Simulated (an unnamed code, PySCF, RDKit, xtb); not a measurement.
# Isomers of C3H8F2OSi, a sample narrowed down, part 3 of 3

Which of a sample of isomers of C3H8F2OSi is the most stable in the gas at 298.15 K, and what are its properties? The sample is small against all isomers, and the most stable one of this formula need not be in it.

xtb, the unnamed code and PySCF; isolated molecules.

### 11 c907a at CCSD(T)/def2-SVP

Input file input.yaml:

```yaml
crystal:
  periodic: [false, false, false]
  atoms:
    - symbol: C
      position_ang: [1.800688, -0.902319, 1.501173]
    - symbol: C
      position_ang: [0.382943, 0.560753, 0.232872]
    - symbol: C
      position_ang: [-0.442903, -0.337064, -0.661285]
    - symbol: F
      position_ang: [-0.824274, -1.497594, -0.000548]
    - symbol: F
      position_ang: [-0.633048, 2.963619, -0.972555]
    - symbol: O
      position_ang: [1.692517, 0.072334, 0.482726]
    - symbol: Si
      position_ang: [0.768237, 2.268962, -0.493886]
    - symbol: H
      position_ang: [1.422383, -0.515379, 2.467456]
    - symbol: H
      position_ang: [2.867943, -1.142343, 1.611023]
    - symbol: H
      position_ang: [1.241107, -1.818405, 1.250590]
    - symbol: H
      position_ang: [-0.173197, 0.700887, 1.184166]
    - symbol: H
      position_ang: [-1.355766, 0.193549, -0.985266]
    - symbol: H
      position_ang: [0.143837, -0.625394, -1.550379]
    - symbol: H
      position_ang: [1.380456, 3.118258, 0.556718]
    - symbol: H
      position_ang: [1.644350, 2.136668, -1.684847]
basis:
  gaussian:
    orbitals: def2-SVP
correlation:
  method: ccsd_t
  frozen_orbitals: {O: 1, Si: 5, F: 1, C: 1, H: 0}
```

The run is started by

```console
$ dft run input.yaml --threads 4 --pin off --max-ram 7830MiB --events-out events.jsonl --progress --plain --runs-dir runs
```

Standard output, shortened:

```text
Warning: RAYON_NUM_THREADS=4 ignored (pool sized by the plan → 4); use --threads N
Functional definition: HF
  name "HF"
[...]
1404 factors; integrals over basis functions are off by at most 1.5e-3 eV
[...]
mean field -18519.20367329 eV, -680.5681822264 hartree, gradient 8.9e-6 eV, S^2 0.000000; 0 other end points of the search recorded, 0 dependent functions left out
11 core orbitals not correlated: weight in the atoms' cores, before any rotation towards them, 1.000 or more for the frozen orbitals, at most 0.000 for the correlated occupied ones
reference -18519.20367329 eV, -680.5681822264 hartree; 22, 22 occupied and 109, 109 virtual orbitals, 1404 factors
second order -29.07194600 eV of doubles, -0.00000000 eV of singles
cycle   1  -29.88351687 eV  change   -8.1e-1 eV  update   1.2e-1
[...]
cycle   9  -30.77308518 eV  change   -8.7e-6 eV  update   2.1e-5
perturbative correction -0.72415761 eV, -0.0266123013 hartree
Total energy: -18550.70091608 eV, -681.7256845494 hartree
```

Wall time 38 s (4 threads of Arm Neoverse V1, shared host); peak memory 1.2 GiB.

### 12 Free energies and the winner

Energies in kcal/mol from c998a; G adds the thermal terms to the CCSD(T)/def2-SVP + MP2/def2-TZVPP - MP2/def2-SVP energy. The columns left of the relaxed level are at the tight-binding geometries.

```tsv
label	SMILES	spin	GFN2-xTB	HF/STO-3G	r2SCAN-D4/def2-SVP	B3LYP-D3(BJ)/def2-SVP	HF/def2-SVP	MP2/def2-SVP	CCSD(T)/def2-SVP + MP2/def2-TZVPP - MP2/def2-SVP	G	share at equilibrium	T1
c998a	C[SiH2]OCC(F)F	singlet	0.0	0.0	0.0	0.0	0.0	0.0	0.0	0.0	99.9 %	0.011
c907a	CO[C@H](CF)[SiH2]F	singlet	-4.2	10.8	5.9	6.8	8.2	6.2	4.1	4.1	0.1 %	0.011
c959d	COC[C@H](F)[SiH2]F	singlet	-4.0	12.1	7.2	7.1	9.6	7.2	5.2	5.9	< 0.1 %	0.011
c680b	FC(F)CCO[SiH3]	singlet	-8.9	10.7	8.0	8.3	6.7	6.7	8.1	7.3	< 0.1 %	0.011
```

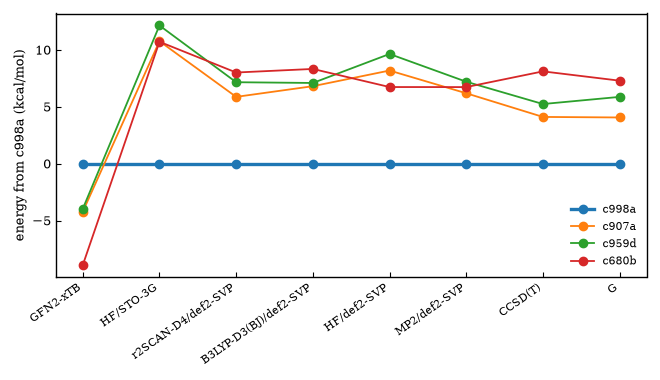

The finalists at each level, measured from c998a.

Lowest found: c998a, `C[SiH2]OCC(F)F`, a singlet. Bond lengths: C2–C3 1.518 Å, C3–F4 1.357 Å, C3–F5 1.368 Å, C2–O6 1.396 Å, C1–Si7 1.872 Å, O6–Si7 1.684 Å, C1–H8 1.100 Å, C1–H9 1.103 Å, C1–H10 1.102 Å, Si7–H11 1.489 Å, Si7–H12 1.495 Å, C2–H13 1.108 Å, C2–H14 1.103 Å, C3–H15 1.104 Å. Some angles: C2–C3–F4 109.5°, C2–C3–F5 109.5°, F4–C3–F5 107.8°, C3–C2–O6 111.5°, C2–O6–Si7 127.2°, C1–Si7–O6 111.7°, C2–C3–H15 112.8°, F4–C3–H15 109.3°, F5–C3–H15 107.8°, C3–C2–H13 107.2°.

```xyz
15

C     0.8549    1.6143    2.0149
C    -1.9002   -0.1764   -0.0804
C    -1.6869    1.0690   -0.9211
F    -2.1543    0.8524   -2.1763
F    -0.3485    1.3341   -1.0131
O    -1.4990    0.0243    1.2420
Si    0.0654   -0.0752    1.8572
H     0.9649    2.0851    1.0268
H     1.8522    1.5306    2.4781
H     0.2394    2.2716    2.6500
H    -0.0684   -0.7019    3.2011
H     0.8628   -0.9674    0.9618
H    -1.3523   -1.0022   -0.5748
H    -2.9749   -0.4228   -0.1011
H    -2.1799    1.9614   -0.4980
```

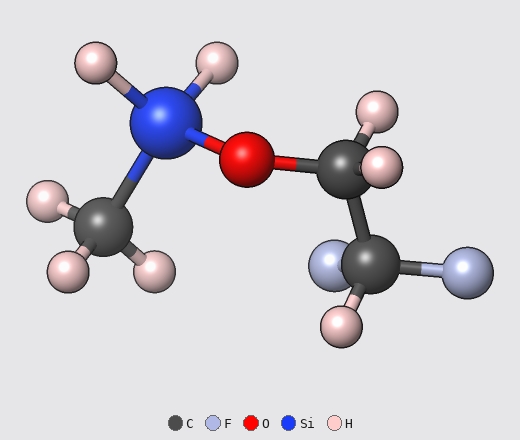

The lowest structure found, seen from a chosen angle (carbon dark grey, fluorine light blue, oxygen red, silicon blue, hydrogen pink).

### 13 Density, orbitals and dipole (PBE0/def2-SVPD)

Input file input.yaml:

```yaml
crystal:
  periodic: [false, false, false]
  atoms:
    - {symbol: C, position_ang: [0.854895, 1.614251, 2.014905]}
    - {symbol: C, position_ang: [-1.900227, -0.176355, -0.080383]}
    - {symbol: C, position_ang: [-1.686911, 1.069047, -0.921147]}
    - {symbol: F, position_ang: [-2.154337, 0.852391, -2.176339]}
    - {symbol: F, position_ang: [-0.348458, 1.334088, -1.013069]}
    - {symbol: O, position_ang: [-1.498956, 0.024281, 1.242002]}
    - {symbol: Si, position_ang: [0.065355, -0.075246, 1.857203]}
    - {symbol: H, position_ang: [0.964878, 2.085067, 1.026817]}
    - {symbol: H, position_ang: [1.852181, 1.530610, 2.478145]}
    - {symbol: H, position_ang: [0.239409, 2.271600, 2.650008]}
    - {symbol: H, position_ang: [-0.068351, -0.701946, 3.201100]}
    - {symbol: H, position_ang: [0.862758, -0.967375, 0.961769]}
    - {symbol: H, position_ang: [-1.352324, -1.002185, -0.574812]}
    - {symbol: H, position_ang: [-2.974923, -0.422786, -0.101100]}
    - {symbol: H, position_ang: [-2.179941, 1.961448, -0.497951]}
basis:
  gaussian:
    orbitals: def2-SVPD
hamiltonian:
  xc: pbe0
output: {forces: true, orbitals: {seedname: orbitals}}
```

The run is started by

```console
$ dft run input.yaml --threads 4 --pin off --max-ram 7830MiB --events-out events.jsonl --progress --plain --runs-dir runs
```

Standard output, shortened:

```text
Warning: RAYON_NUM_THREADS=4 ignored (pool sized by the plan → 4); use --threads N
Functional definition: PBE0
  name "PBE0"
[...]
1819 factors; their error is unknown
[...]
mean field -18576.62766946 eV, -682.6784751623 hartree, gradient 2.2e-5 eV, S^2 0.000000; 0 other end points of the search recorded, 0 dependent functions left out
[...]
reference -18576.62771170 eV, -682.6784767146 hartree; 33, 33 occupied and 184, 184 virtual orbitals, 1819 factors
[...]
Atom 10 at    -0.068351    -0.701946     3.201100 Å, force    -0.043798    -0.025700     0.033858 eV/Å
Atom 11 at     0.862758    -0.967375     0.961769 Å, force    -0.004661    -0.011164    -0.030924 eV/Å
Atom 12 at    -1.352324    -1.002185    -0.574812 Å, force    -0.017902     0.047320     0.072642 eV/Å
Atom 13 at    -2.974923    -0.422786    -0.101100 Å, force     0.067365     0.031369     0.024551 eV/Å
Atom 14 at    -2.179941     1.961448    -0.497951 Å, force     0.068940    -0.054371    -0.103172 eV/Å
Dipole moment:    -0.042611     0.041190     0.196008 e Å
```

Wall time 7.2 s (4 threads of Arm Neoverse V1, shared host); peak memory 0.73 GiB.

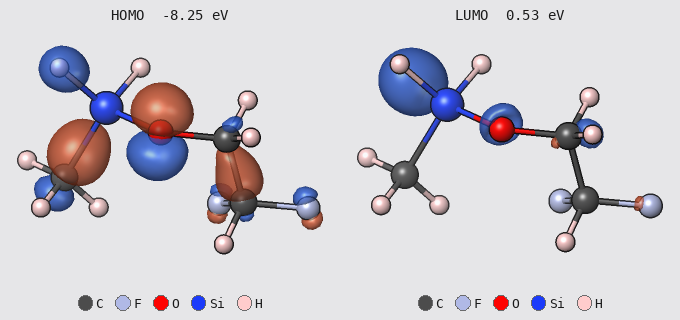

Frontier orbitals of this run, surfaces at ±0.2 Å^-3/2.

### 14 Electronic excitations (TD-PBE0/def2-SVPD)

An in-house driver calls PySCF's response routines at TD-PBE0/def2-SVPD; it has no typed input.

Standard output:

```text
coarse grid: 13104 points
cycle   1  E = -682.4489046979  dE =  6.122e-01  |g| = 8.501e-01  |ddm| = 4.634e+00
cycle   2  E = -682.2763456540  dE =  1.726e-01  |g| = 1.297e+00  |ddm| = 2.004e+00
cycle   3  E = -682.5809497193  dE = -3.046e-01  |g| = 1.079e-01  |ddm| = 1.186e+00
cycle   4  E = -682.5828256593  dE = -1.876e-03  |g| = 5.313e-02  |ddm| = 1.531e-01
cycle   5  E = -682.5833888800  dE = -5.632e-04  |g| = 1.029e-02  |ddm| = 5.308e-02
cycle   6  E = -682.5834047153  dE = -1.584e-05  |g| = 3.461e-03  |ddm| = 1.288e-02
cycle   7  E = -682.5834073669  dE = -2.652e-06  |g| = 3.186e-04  |ddm| = 4.062e-03
final grid: 122944 points
cycle   8  E = -682.6785172611  dE = -2.672e-05  |g| = 1.005e-02  |ddm| = 7.174e-02
cycle   9  E = -682.6784959689  dE =  2.129e-05  |g| = 1.476e-02  |ddm| = 2.256e-02
cycle  10  E = -682.6785375189  dE = -4.155e-05  |g| = 1.106e-03  |ddm| = 1.306e-02
cycle  11  E = -682.6785377846  dE = -2.658e-07  |g| = 2.460e-04  |ddm| = 1.320e-03
cycle  12  E = -682.6785377951  dE = -1.048e-08  |g| = 9.626e-05  |ddm| = 3.065e-04
cycle  13  E = -682.6785377965  dE = -1.403e-09  |g| = 2.224e-05  |ddm| = 9.328e-05
cycle  14  E = -682.6785377966  dE = -1.055e-10  |g| = 4.971e-06  |ddm| = 3.242e-05
converged SCF energy = -682.6785377966

Static polarisability (au): isotropic 69.473, principal 61.795 68.483 78.139

Singlet excitations
state   eV       nm        f      main configurations
  1   7.3447    168.8   0.00409   H->L 0.94
  2   7.8495    158.0   0.04253   H->L+1 0.94
  3   8.0120    154.7   0.01446   H-1->L 0.93
  4   8.1971    151.3   0.06458   H->L+2 0.93
  5   8.3467    148.5   0.04899   H->L+3 0.94
  6   8.4917    146.0   0.02725   H-1->L+1 0.86
  7   8.6477    143.4   0.01368   H->L+4 0.68, H-2->L 0.18
  8   8.7924    141.0   0.00825   H-1->L+2 0.30, H-2->L 0.30, H->L+4 0.11

Triplet excitations (Tamm-Dancoff, eV): 7.0150 7.5314 7.5775
```

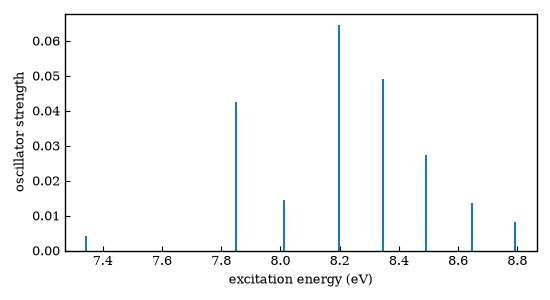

Vertical excitations as sticks.

The roots found:

```tsv
excited state	energy (eV)	strength
1	7.345	0.0041
2	7.849	0.0425
3	8.012	0.0145
4	8.197	0.0646
5	8.347	0.0490
6	8.492	0.0272
7	8.648	0.0137
8	8.792	0.0083
```

### 15 NMR shieldings (GIAO PBE0/pcSseg-1)

An in-house driver calls PySCF's response routines at GIAO PBE0/pcSseg-1; it has no typed input.

Standard output:

```text
coarse grid: 13104 points
cycle   1  E = -682.7827259698  dE =  6.636e-01  |g| = 9.090e-01  |ddm| = 3.247e+00
cycle   2  E = -682.6095659849  dE =  1.732e-01  |g| = 1.362e+00  |ddm| = 1.442e+00
cycle   3  E = -682.9242354169  dE = -3.147e-01  |g| = 1.044e-01  |ddm| = 9.681e-01
cycle   4  E = -682.9258488486  dE = -1.613e-03  |g| = 5.427e-02  |ddm| = 1.054e-01
cycle   5  E = -682.9264066386  dE = -5.578e-04  |g| = 9.661e-03  |ddm| = 3.997e-02
cycle   6  E = -682.9264186929  dE = -1.205e-05  |g| = 3.671e-03  |ddm| = 7.796e-03
cycle   7  E = -682.9264214706  dE = -2.778e-06  |g| = 3.131e-04  |ddm| = 2.876e-03
final grid: 122944 points
cycle   8  E = -682.9910543558  dE = -3.080e-05  |g| = 1.051e-02  |ddm| = 1.892e-02
cycle   9  E = -682.9910322817  dE =  2.207e-05  |g| = 1.544e-02  |ddm| = 1.543e-02
cycle  10  E = -682.9910752876  dE = -4.301e-05  |g| = 1.104e-03  |ddm| = 9.328e-03
cycle  11  E = -682.9910755319  dE = -2.443e-07  |g| = 2.873e-04  |ddm| = 1.076e-03
cycle  12  E = -682.9910755462  dE = -1.426e-08  |g| = 9.990e-05  |ddm| = 2.481e-04
cycle  13  E = -682.9910755475  dE = -1.306e-09  |g| = 2.330e-05  |ddm| = 6.483e-05
cycle  14  E = -682.9910755476  dE = -9.550e-11  |g| = 5.162e-06  |ddm| = 1.914e-05
converged SCF energy = -682.9910755476

GIAO shielding tensors (ppm)
atom      isotropic    diamagn.    paramagn.     s11        s22        s33       span
  0 C      184.691     255.968     -71.277    171.475    187.847    194.750     23.275
  1 C      113.825     246.986    -133.161     92.003     98.568    150.904     58.901
  2 C       63.420     239.445    -176.025     47.408     66.686     76.165     28.757
  3 F      321.758     469.969    -148.211    225.658    337.643    401.974    176.315
  4 F      315.113     478.328    -163.215    223.477    345.005    376.857    153.381
  5 O      318.704     396.938     -78.234    267.823    333.125    355.163     87.340
  6 Si     350.514     880.058    -529.543    289.694    344.083    417.766    128.072
  7 H       30.461      33.124      -2.663     25.214     29.828     36.341     11.127
  8 H       31.432      29.126       2.306     27.486     27.730     39.078     11.592
  9 H       30.780      28.844       1.936     27.040     28.321     36.979      9.939
 10 H       26.350      28.858      -2.508     22.404     24.978     31.669      9.265
 11 H       26.393      31.116      -4.723     23.566     25.050     30.564      6.998
 12 H       27.561      31.037      -3.475     23.940     27.113     31.631      7.691
 13 H       27.307      27.611      -0.304     22.538     27.176     32.209      9.671
 14 H       25.524      27.673      -2.149     22.635     25.226     28.711      6.076
```

Isotropic shieldings, averaged over atoms that the bond graph makes equivalent (absolute, not shifts):

```tsv
atoms	shielding (ppm)
C1	184.7
C2	113.8
C3	63.4
F4, F5	318.4
O6	318.7
Si7	350.5
H8, H9, H10	30.89
H11, H12	26.37
H13, H14	27.43
H15	25.52
```

### 16 The cation at the same geometry (PBE0/def2-SVPD)

Edit input.yaml of step 13 so:

```diff
@@ -19,6 +19,5 @@
 basis:
-  gaussian:
-    orbitals: def2-SVPD
-hamiltonian:
-  xc: pbe0
-output: {forces: true, orbitals: {seedname: orbitals}}
+  gaussian: {orbitals: def2-SVPD}
+total_charge: 1
+magnetization: {spin_polarized: true, initial_magnetization: 1}
+hamiltonian: {xc: {name: PBE0}}
```

The run is started by

```console
$ dft run input.yaml --threads 4 --pin off --max-ram 7830MiB --events-out events.jsonl --progress --plain --runs-dir runs
```

Standard output, shortened:

```text
Warning: RAYON_NUM_THREADS=4 ignored (pool sized by the plan → 4); use --threads N
[... 2 set-up lines as earlier in the session ...]
[...]
1819 factors; their error is unknown
[...]
mean field -18566.46112892 eV, -682.3048616884 hartree, gradient 4.2e-5 eV, S^2 0.757327; 2 other end points of the search recorded, 0 dependent functions left out
reference -18566.46117073 eV, -682.3048632250 hartree; 33, 32 occupied and 184, 185 virtual orbitals, 1819 factors
Total energy: -18566.46117073 eV, -682.3048632250 hartree
```

It took 13 s on 4 threads of Arm Neoverse V1, shared host; peak memory 0.92 GiB.

Difference from the parent: 10.17 eV.

### 17 The anion at the same geometry (PBE0/def2-SVPD)

Edit input.yaml of step 16 so:

```diff
@@ -20,4 +20,5 @@
   gaussian: {orbitals: def2-SVPD}
-total_charge: 1
+total_charge: -1
 magnetization: {spin_polarized: true, initial_magnetization: 1}
-hamiltonian: {xc: {name: PBE0}}
+hamiltonian: {xc: pbe0}
+scf: {lower_state_search: off}
```

The run is started by

```console
$ dft run input.yaml --threads 4 --pin off --max-ram 7830MiB --events-out events.jsonl --progress --plain --runs-dir runs
```

Standard output, shortened:

```text
Warning: RAYON_NUM_THREADS=4 ignored (pool sized by the plan → 4); use --threads N
[... 2 set-up lines as earlier in the session ...]
[...]
1819 factors; their error is unknown
[...]
mean field -18574.93165004 eV, -682.6161475982 hartree, gradient 3.0e-6 eV, S^2 0.750325; 0 other end points of the search recorded, 0 dependent functions left out
reference -18574.93169399 eV, -682.6161492134 hartree; 34, 33 occupied and 183, 184 virtual orbitals, 1819 factors
Total energy: -18574.93169399 eV, -682.6161492134 hartree
Checks for a lower state left out: stability, starts, cluster_reference, orbital_swaps, neighbouring_geometries, increment
```

It took 11 s on 4 threads of Arm Neoverse V1, shared host; peak memory 0.84 GiB.

Parent less the species with the added electron: -1.70 eV. The extra electron isn't bound at this geometry, so the number measures the basis, not the molecule.

### 18 The triplet at the same geometry (PBE0/def2-SVPD)

Edit input.yaml of step 17 so:

```diff
@@ -1 +1,3 @@
+basis:
+  gaussian: {orbitals: def2-SVPD}
 crystal:
@@ -18,7 +20,4 @@
     - {symbol: H, position_ang: [-2.179941, 1.961448, -0.497951]}
-basis:
-  gaussian: {orbitals: def2-SVPD}
-total_charge: -1
-magnetization: {spin_polarized: true, initial_magnetization: 1}
 hamiltonian: {xc: pbe0}
-scf: {lower_state_search: off}
+total_charge: 0
+magnetization: {spin_polarized: true, initial_magnetization: 2}
```

The run is started by

```console
$ dft run input.yaml --threads 4 --pin off --max-ram 7830MiB --events-out events.jsonl --progress --plain --runs-dir runs
```

Standard output, shortened:

```text
Warning: RAYON_NUM_THREADS=4 ignored (pool sized by the plan → 4); use --threads N
[... 2 set-up lines as earlier in the session ...]
[...]
1819 factors; their error is unknown
[...]
mean field -18569.58738716 eV, -682.4197495598 hartree, gradient 2.4e-5 eV, S^2 2.007148; 7 other end points of the search recorded, 0 dependent functions left out
reference -18569.58743216 eV, -682.4197512134 hartree; 34, 32 occupied and 183, 185 virtual orbitals, 1819 factors
Total energy: -18569.58743216 eV, -682.4197512134 hartree
```

Wall time 21 s (4 threads of Arm Neoverse V1, shared host); peak memory 0.93 GiB.

It lies 7.04 eV above the singlet.

### 19 What came out

This closing draws on all 3 parts.

| quantity | value |
| --- | --- |
| lowest structure found | C[SiH2]OCC(F)F, singlet |
| next finalist | CO[C@H](CF)[SiH2]F, singlet, 4.1 kcal/mol higher in G |
| share at equilibrium, among the finalists | 99.9 % |
| funnel | 24 starts, 23 minima at GFN2-xTB, 12 screening runs, 5 relaxed, 4 ranked |
| dipole moment (PBE0/def2-SVPD) | 0.98 D |
| HOMO energy (PBE0/def2-SVPD) | -8.25 eV |
| LUMO energy (PBE0/def2-SVPD) | 0.53 eV |
| HOMO–LUMO gap (PBE0/def2-SVPD) | 8.79 eV |
| lowest excitation (TD-PBE0/def2-SVPD) | 7.34 eV (f = 0.004) |
| strongest of the states computed, same level | 8.20 eV (f = 0.065) |
| lowest triplet excitation, same level, Tamm-Dancoff | 7.01 eV |
| vertical ionisation energy | 10.17 eV |
| vertical electron affinity | -1.70 eV (unbound: the value depends on the basis) |
| vertical triplet less singlet | +7.04 eV |

**Reading.** `C[SiH2]OCC(F)F` comes out lowest. The margin of 4.1 kcal/mol over the next finalist is beyond the usual error of the last level; it says nothing of structures that weren't ranked. HF/STO-3G, r2SCAN-D4/def2-SVP, B3LYP-D3(BJ)/def2-SVP, HF/def2-SVP and MP2/def2-SVP already put its bonding pattern lowest among the structures in one piece; GFN2-xTB favours the singlet FC(F)CCO[SiH3]. 10 minima inside the window were never screened. Lowest found is not proven lowest: the search is finite, and each finalist counts with one conformer. Only 6 drawn patterns were tried, so whole families of isomers are missing, and the result ranks this sample alone.
